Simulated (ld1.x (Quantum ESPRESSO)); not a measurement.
Run report: Co, pseudopotential generation

System: cobalt (Co, Z = 27), core [Ne], reference valence 3s2 3p6 3d7 4s1 4p0 (an ion of charge +1), valence charge 17.
Method: PAW potential, PBE, scalar-relativistic, made with ld1.x (Quantum ESPRESSO) 7.5.

**Input file**
```
 &input
   title='Co', zed=27., rel=1, dft='PBE', iswitch=3,
   config='[Ar] 3d7 4s1 4p0',
   nld=3, rlderiv=1.65, eminld=-10.0, emaxld=5.0, deld=0.04
 /
 &inputp
   pseudotype=3, lpaw=.true., tm=.true., lloc=-2, rcloc=0.80,
   nlcc=.true., new_core_ps=.true., rcore=0.60,
   which_augfun='PSQ', rmatch_augfun_nc=.true.,
   file_pseudopw='Co.UPF', file_wfcaegen='ae.wfc', file_wfcncgen='nc.wfc', file_beta='beta', file_chi='chi', file_wfcusgen='us.wfc'
 /
6
3S  1  0   2.00   0.00  1.15  1.45  0.0
4S  2  0   1.00   0.00  1.15  1.45  0.0
3P  2  1   6.00   0.00  1.30  1.50  0.0
4P  3  1   0.00   0.00  1.30  1.50  0.0
3D  3  2   7.00   0.00  0.75  0.90  0.0
3D  3  2   0.00   3.85  0.75  0.90  0.0
 &test
   configts(1)='3s2 3p6 3d7 4s1 4p0'
 /
```

**Input of the test run**
```
 &input
   title='Co', zed=27., rel=1, dft='PBE', iswitch=2,
   config='[Ar] 3d7 4s1 4p0'
 /
 &test
   file_pseudo='Co.UPF', nconf=8,
   configts(1)='3s2 3p6 3d7 4s1 4p0',
   configts(2)='3s2 3p6 3d7 4s2 4p0',
   configts(3)='3s2 3p6 3d7 4s0 4p0',
   configts(4)='3s2 3p6 3d6 4s0 4p0',
   configts(5)='3s2 3p6 3d7 4s1 4p1',
   configts(6)='3s2 3p6 3d5 4s0 4p0',
   configts(7)='3s2 3p6 3d7 4s0 4p1',
   configts(8)='3s2 3p6 3d7 4s1.5 4p0'
 /
```

Hardware: 1 CPU thread, shared host.

Command:
```bash
ld1.x < Co.in > Co.out
```

**Output**
```
     Program LD1 v.7.5
     --------------------------- All-electron run ----------------------------

     Co
     scalar relativistic calculation

     atomic number is 27.00
     dft =PBE   lsd =0 sic =0 latt =0  beta=0.20 tr2=1.0E-14
     Exchange-correlation= PBE
                           (   1   4   3   4   0   0   0)
     mesh =1193 r(mesh) =  99.89935 a.u. xmin = -7.00 dx = 0.01250
     1 Ry =  13.60569312 eV, c = 137.03599908

     n l     nl                  e(Ry)          e(Ha)          e(eV)
     1 0     1S 1( 2.00)      -558.7352      -279.3676     -7601.9795
     2 0     2S 1( 2.00)       -66.7138       -33.3569      -907.6877
     2 1     2P 1( 6.00)       -57.2291       -28.6146      -778.6420
     3 0     3S 1( 2.00)        -8.1749        -4.0874      -111.2249
     3 1     3P 1( 6.00)        -5.4735        -2.7368       -74.4708
     3 2     3D 1( 7.00)        -1.2465        -0.6232       -16.9589
     4 0     4S 1( 1.00)        -0.9380        -0.4690       -12.7626
     4 1     4P 1( 0.00)        -0.5489        -0.2744        -7.4677

     final scf error:  6.9E-16 reached in  28 iterations

     Etot =   -2785.631149 Ry,   -1392.815574 Ha,  -37900.442564 eV

     Ekin =    2821.629483 Ry,    1410.814741 Ha,   38390.224848 eV
     Encl =   -6656.762428 Ry,   -3328.381214 Ha,  -90569.866788 eV
     Eh   =    1167.744310 Ry,     583.872155 Ha,   15887.970727 eV
     Exc  =    -118.242513 Ry,     -59.121257 Ha,   -1608.771350 eV

     normalization and overlap integrals

     s(1S/1S) =  1.000000  <r> =   0.0562  <r2> =    0.0042  r(max) =   0.0366
     s(2S/2S) =  1.000000  <r> =   0.2555  <r2> =    0.0770  r(max) =   0.2131
     s(2P/2P) =  1.000000  <r> =   0.2250  <r2> =    0.0622  r(max) =   0.1723
     s(3S/3S) =  1.000000  <r> =   0.7740  <r2> =    0.6920  r(max) =   0.6648
     s(3P/3P) =  1.000000  <r> =   0.8165  <r2> =    0.7870  r(max) =   0.6816
     s(3D/3D) =  1.000000  <r> =   1.0473  <r2> =    1.4566  r(max) =   0.6648
     s(4S/4S) =  1.000000  <r> =   2.6229  <r2> =    7.8930  r(max) =   2.2071
     s(4P/4P) =  1.000000  <r> =   3.3624  <r2> =   13.0775  r(max) =   2.7640

     ------------------------ End of All-electron run ------------------------

     --------------------- Generating PAW atomic setup --------------------

      Generating local potential from pseudized AE potential:
      Matching radius rcloc =   0.8000
      Enforcing V''(0)=0 (lloc=-2)

      Local pseudo, rcloc= 0.802 Estimated cut-off energy=    48.23 Ry

      Computing core charge for nlcc:

       r > 0.60 : true rho core
      Core charge pseudized with two Bessel functions
      Integrated core pseudo-charge :   1.89
      Wfc-us  3S rcutus= 1.461  Estimated cut-off energy=    26.13 Ry
      Wfc-us  4S rcutus= 1.461  Estimated cut-off energy=    54.07 Ry
      Wfc-us  3P rcutus= 1.498  Estimated cut-off energy=    38.16 Ry
      Wfc-us  4P rcutus= 1.498  Estimated cut-off energy=    72.46 Ry
      Wfc-us  3D rcutus= 0.909  Estimated cut-off energy=   136.90 Ry
      Wfc-us  3D rcutus= 0.909  Estimated cut-off energy=   168.58 Ry

     Required augmentation: PSQ   radius:    1.500000

     Q pseudized with Bessel functions
     Expected ecutrho=     821.7671 due to l1=  2   l2=  2

     Estimated PAW energy = -375.453552 Ryd

     The PAW screened D coefficients
     4.89950     6.43956     0.00000     0.00000     0.00000     0.00000
     6.43956     4.14172     0.00000     0.00000     0.00000     0.00000
     0.00000     0.00000    -2.49577     1.17530     0.00000     0.00000
     0.00000     0.00000     1.17530     0.45243     0.00000     0.00000
     0.00000     0.00000     0.00000     0.00000    -2.41073    -1.84083
     0.00000     0.00000     0.00000     0.00000    -1.84083    -1.32240

     The PAW descreened D coefficients (US)
     5.20378     0.29758     0.00000     0.00000     0.00000     0.00000
     0.29758    -2.17549     0.00000     0.00000     0.00000     0.00000
     0.00000     0.00000     6.97715    -0.30191     0.00000     0.00000
     0.00000     0.00000    -0.30191    -3.30542     0.00000     0.00000
     0.00000     0.00000     0.00000     0.00000     1.66744     1.05834
     0.00000     0.00000     0.00000     0.00000     1.05834     1.46377

     ------------------- End of pseudopotential generation -------------------

     --------------------------- All-electron run ----------------------------

     Co
     scalar relativistic calculation

     atomic number is 27.00
     dft = SLA  PW   PBX  PBC   lsd =0 sic =0 latt =0  beta=0.20 tr2=1.0E-14
     Exchange-correlation=  SLA  PW   PBX  PBC
                           (   1   4   3   4   0   0   0)
     mesh =1193 r(mesh) =  99.89935 a.u. xmin = -7.00 dx = 0.01250
     1 Ry =  13.60569312 eV, c = 137.03599908

     n l     nl                  e(Ry)          e(Ha)          e(eV)
     1 0     1S 1( 2.00)      -558.7352      -279.3676     -7601.9795
     2 0     2S 1( 2.00)       -66.7138       -33.3569      -907.6877
     2 1     2P 1( 6.00)       -57.2291       -28.6146      -778.6420
     3 0     3S 1( 2.00)        -8.1749        -4.0874      -111.2249
     3 1     3P 1( 6.00)        -5.4735        -2.7368       -74.4708
     3 2     3D 1( 7.00)        -1.2465        -0.6232       -16.9589
     4 0     4S 1( 1.00)        -0.9380        -0.4690       -12.7626
     4 1     4P 1( 0.00)        -0.5489        -0.2744        -7.4677

     final scf error:  6.9E-16 reached in  28 iterations

     Etot =   -2785.631149 Ry,   -1392.815574 Ha,  -37900.442564 eV

     Ekin =    2821.629483 Ry,    1410.814741 Ha,   38390.224848 eV
     Encl =   -6656.762428 Ry,   -3328.381214 Ha,  -90569.866788 eV
     Eh   =    1167.744310 Ry,     583.872155 Ha,   15887.970727 eV
     Exc  =    -118.242513 Ry,     -59.121257 Ha,   -1608.771350 eV

     normalization and overlap integrals

     s(1S/1S) =  1.000000  <r> =   0.0562  <r2> =    0.0042  r(max) =   0.0366
     s(2S/2S) =  1.000000  <r> =   0.2555  <r2> =    0.0770  r(max) =   0.2131
     s(2P/2P) =  1.000000  <r> =   0.2250  <r2> =    0.0622  r(max) =   0.1723
     s(3S/3S) =  1.000000  <r> =   0.7740  <r2> =    0.6920  r(max) =   0.6648
     s(3P/3P) =  1.000000  <r> =   0.8165  <r2> =    0.7870  r(max) =   0.6816
     s(3D/3D) =  1.000000  <r> =   1.0473  <r2> =    1.4566  r(max) =   0.6648
     s(4S/4S) =  1.000000  <r> =   2.6229  <r2> =    7.8930  r(max) =   2.2071
     s(4P/4P) =  1.000000  <r> =   3.3624  <r2> =   13.0775  r(max) =   2.7640

     ------------------------ End of All-electron run ------------------------

     Computing logarithmic derivative in   1.64532
     Computing logarithmic derivative in   1.64532
     Computing the partial wave expansion
     R is outside the sphere for l=    0 j= 0.00
     R is outside the sphere for l=    0 j= 0.00
     R is outside the sphere for l=    1 j= 0.00
     R is outside the sphere for l=    1 j= 0.00
     R is outside the sphere for l=    2 j= 0.00
     R is outside the sphere for l=    2 j= 0.00

     ---------------------- Testing the pseudopotential ----------------------

     Co
     scalar relativistic calculation

     atomic number is 27.00   valence charge is 17.00
     dft = SLA  PW   PBX  PBC   lsd =0 sic =0 latt =0  beta=0.20 tr2=1.0E-14
     mesh =1193 r(mesh) =  99.89935 xmin = -7.00 dx = 0.01250

     n l     nl             e AE (Ry)        e PS (Ry)    De AE-PS (Ry)
     1 0     3S   1( 2.00)       -8.17488       -8.17486       -0.00002
     2 1     3P   1( 6.00)       -5.47350       -5.47349       -0.00001
     3 2     3D   1( 7.00)       -1.24646       -1.24645       -0.00001
     2 0     4S   1( 1.00)       -0.93803       -0.93803       -0.00001
     3 1     4P   1( 0.00)       -0.54886       -0.54886       -0.00001

     eps = 3.4E-15  iter =  8

     Etot =   -2785.631149 Ry,   -1392.815574 Ha,  -37900.442564 eV
     Etotps =  -375.453530 Ry,    -187.726765 Ha,   -5108.305511 eV

     Ekin =     326.848237 Ry,     163.424118 Ha,    4446.996806 eV
     Encl =    -824.617994 Ry,    -412.308997 Ha,  -11219.499365 eV
     Ehrt =     240.558762 Ry,     120.279381 Ha,    3272.968688 eV
     Ecxc =    -118.242535 Ry,     -59.121267 Ha,   -1608.771640 eV
     (Ecc =      -5.131380 Ry,      -2.565690 Ha,     -69.815981 eV)

     ---------------------- End of pseudopotential test ----------------------
```

**Output of the test run (extracts)**
```
     ---------------------- Testing the pseudopotential ----------------------

     Co
     scalar relativistic calculation

     atomic number is 27.00   valence charge is 17.00
     dft =SLA  PW   PBX  PBC   lsd =0 sic =0 latt =0  beta=0.20 tr2=1.0E-14
     mesh =1193 r(mesh) =  99.89935 xmin = -7.00 dx = 0.01250

     n l     nl             e AE (Ry)        e PS (Ry)    De AE-PS (Ry)
     1 0     3S   1( 2.00)       -8.17488       -8.17486       -0.00002
     2 1     3P   1( 6.00)       -5.47350       -5.47349       -0.00001
     3 2     3D   1( 7.00)       -1.24646       -1.24645       -0.00001
     2 0     4S   1( 1.00)       -0.93803       -0.93803       -0.00001
     3 1     4P   1( 0.00)       -0.54886       -0.54886       -0.00001

     eps = 3.4E-15  iter =  8

     Etot =   -2785.631149 Ry,   -1392.815574 Ha,  -37900.442564 eV
     Etotps =  -375.453530 Ry,    -187.726765 Ha,   -5108.305511 eV

     Ekin =     326.848237 Ry,     163.424118 Ha,    4446.996806 eV
     Encl =    -824.617994 Ry,    -412.308997 Ha,  -11219.499365 eV
     Ehrt =     240.558762 Ry,     120.279381 Ha,    3272.968688 eV
     Ecxc =    -118.242535 Ry,     -59.121267 Ha,   -1608.771640 eV
     (Ecc =      -5.131380 Ry,      -2.565690 Ha,     -69.815981 eV)

     ---------------------- End of pseudopotential test ----------------------

     ---------------------- Testing the pseudopotential ----------------------

     Co
     scalar relativistic calculation

     atomic number is 27.00   valence charge is 17.00
     dft =SLA  PW   PBX  PBC   lsd =0 sic =0 latt =0  beta=0.20 tr2=1.0E-14
     mesh =1193 r(mesh) =  99.89935 xmin = -7.00 dx = 0.01250

     n l     nl             e AE (Ry)        e PS (Ry)    De AE-PS (Ry)
     1 0     3S   1( 2.00)       -7.52658       -7.51843       -0.00815  !
     2 1     3P   1( 6.00)       -4.82419       -4.81656       -0.00763  !
     3 2     3D   1( 7.00)       -0.60298       -0.59785       -0.00513  !
     2 0     4S   1( 2.00)       -0.40202       -0.40280        0.00079
     3 1     4P   1( 0.00)       -0.09383       -0.09367       -0.00016

     eps = 7.9E-15  iter = 24

     Etot =   -2786.294851 Ry,   -1393.147426 Ha,  -37909.472698 eV
     Etotps =  -376.117772 Ry,    -188.058886 Ha,   -5117.342980 eV
     dEtot_ae =      -0.663703 Ry
     dEtot_ps =      -0.664242 Ry,   Delta E=       0.000539 Ry

     Ekin =     329.724751 Ry,     164.862375 Ha,    4486.133773 eV
     Encl =    -838.422211 Ry,    -419.211105 Ha,  -11407.315308 eV
     Ehrt =     251.269620 Ry,     125.634810 Ha,    3418.697335 eV
     Ecxc =    -118.689931 Ry,     -59.344966 Ha,   -1614.858779 eV
     (Ecc =      -5.131380 Ry,      -2.565690 Ha,     -69.815981 eV)

     ---------------------- End of pseudopotential test ----------------------

     ---------------------- Testing the pseudopotential ----------------------

     Co
     scalar relativistic calculation

     atomic number is 27.00   valence charge is 17.00
     dft =SLA  PW   PBX  PBC   lsd =0 sic =0 latt =0  beta=0.20 tr2=1.0E-14
     mesh =1193 r(mesh) =  99.89935 xmin = -7.00 dx = 0.01250

     n l     nl             e AE (Ry)        e PS (Ry)    De AE-PS (Ry)
     1 0     3S   1( 2.00)       -8.92863       -8.94240        0.01377  !
     2 1     3P   1( 6.00)       -6.22769       -6.24051        0.01282  !
     3 2     3D   1( 7.00)       -1.98916       -1.99859        0.00943  !
     2 0     4S   1( 0.00)       -1.53869       -1.53729       -0.00140
     3 1     4P   1( 0.00)       -1.07841       -1.07909        0.00068

     eps = 6.7E-15  iter = 31

     Etot =   -2784.397424 Ry,   -1392.198712 Ha,  -37883.656885 eV
     Etotps =  -374.220385 Ry,    -187.110192 Ha,   -5091.527716 eV
     dEtot_ae =       1.233725 Ry
     dEtot_ps =       1.233145 Ry,   Delta E=       0.000579 Ry

     Ekin =     322.561852 Ry,     161.280926 Ha,    4388.677567 eV
     Encl =    -807.779598 Ry,    -403.889799 Ha,  -10990.401319 eV
     Ehrt =     228.743324 Ry,     114.371662 Ha,    3112.211466 eV
     Ecxc =    -117.745962 Ry,     -58.872981 Ha,   -1602.015429 eV
     (Ecc =      -5.131380 Ry,      -2.565690 Ha,     -69.815981 eV)

     ---------------------- End of pseudopotential test ----------------------
```

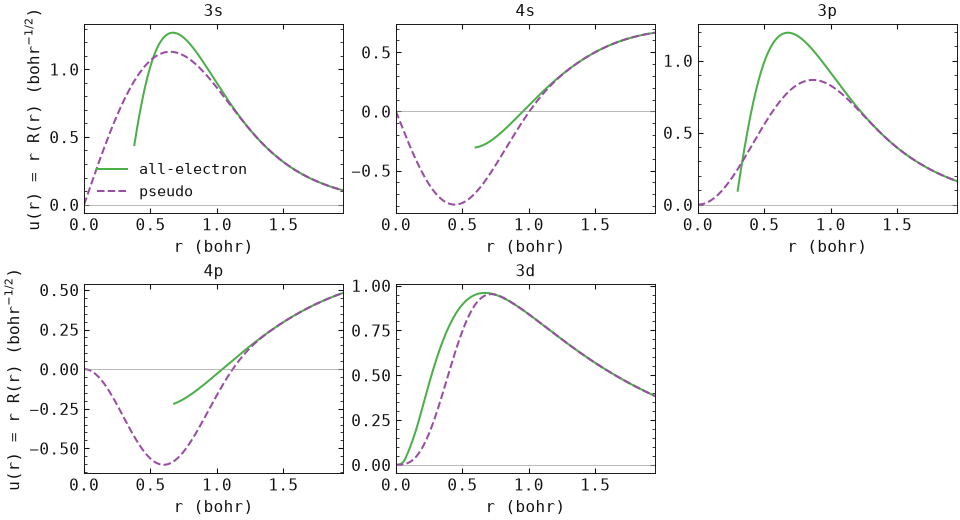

**Figure 1.** Partial waves u(r) = r R(r), all-electron (solid) and pseudo (dashed). The innermost oscillations of some all-electron curves aren't drawn. Reference configuration 3s2 3p6 3d7 4s1 4p0.

- Matching radii: 3s at 1.45 bohr; 4s at 1.45 bohr; 3p at 1.50 bohr; 4p at 1.50 bohr; 3d at 0.90 bohr. The curves merge smoothly, so the plot gives these only roughly.
- Nodes of the pseudo-waves: 3s has no node; 4s has a node at about 1.0 bohr; 3p has no node; 4p has a node at about 1.1 bohr; 3d has no node. A node in 4s and 4p is allowed, since a lower shell of the same l is also in the valence. The potential isn't sound: its overlap operator has a negative eigenvalue, -1.1. The p channel couldn't be tested for ghost states or cutoffs, since the overlap operator isn't positive definite there.

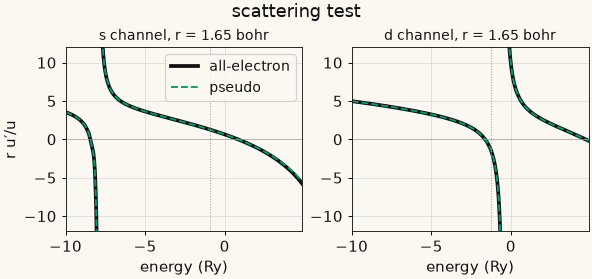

**Figure 2.** Logarithmic derivatives r u′/u at the test radius against energy, all-electron atom (solid) and pseudo-atom (dashed). Here u = r R(r). The dotted line marks the reference energy of the channel. Not drawn: p: not judged.

- Zeros of the logarithmic derivative: s: all-electron -8.4 and 0.8 Ry, pseudo -8.4 and 0.9 Ry; d: all-electron -1.6 and 4.7 Ry, pseudo -1.6 and 4.7 Ry.
- Poles, where the radial function vanishes at the test radius: s: all-electron at -7.9 Ry, pseudo at -7.9 Ry; d: all-electron at -0.4 Ry, pseudo at -0.4 Ry.

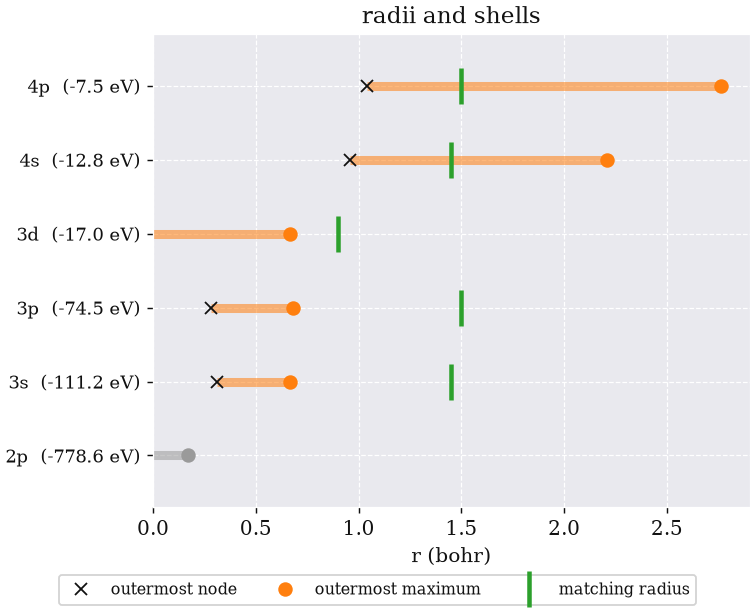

**Figure 3.** Outer shells of the all-electron reference atom: each bar runs from the outermost node (or the nucleus) to the outermost maximum of u(r); the tick is the radius chosen for the pseudo-wave. Shells without a tick have no pseudo-wave of their own. Levels, nodes and maxima are from ld1.x, scalar-relativistic.

- Radii against the shells: 3s: 1.45 bohr, outside the maximum; 3p: 1.50 bohr, outside the maximum; 3d: 0.90 bohr, outside the maximum; 4s: 1.45 bohr, between node and maximum; 4p: 1.50 bohr, between node and maximum.

**Summary**

- outcome: generated, but the overlap operator is not positive, so unusable
- configuration tests: test run stopped at test 3 of 7 (negative rho)
- lowest eigenvalue of the overlap operator S in a Bessel basis (separate test): -1.1 (p channel); it is negative, so in a basis up to 400 Ry S is not positive definite
- density cutoff estimated by the generator: 822 Ry
- largest excitation error among the tests solved: +7.9 meV (all-electron minus pseudo) for 3s2 3p6 3d7 4s0 4p0
- range over which the phases arctan(r u′/u) at the test radius agree within 0.05 rad (a looser test near the poles than one of phase shifts): s: over the whole range computed; d: over the whole range computed; p: not judged
- wall time: 2.2 s

**Notes**

The p channel couldn't be tested for ghost states or cutoffs, since the overlap operator isn't positive definite there.
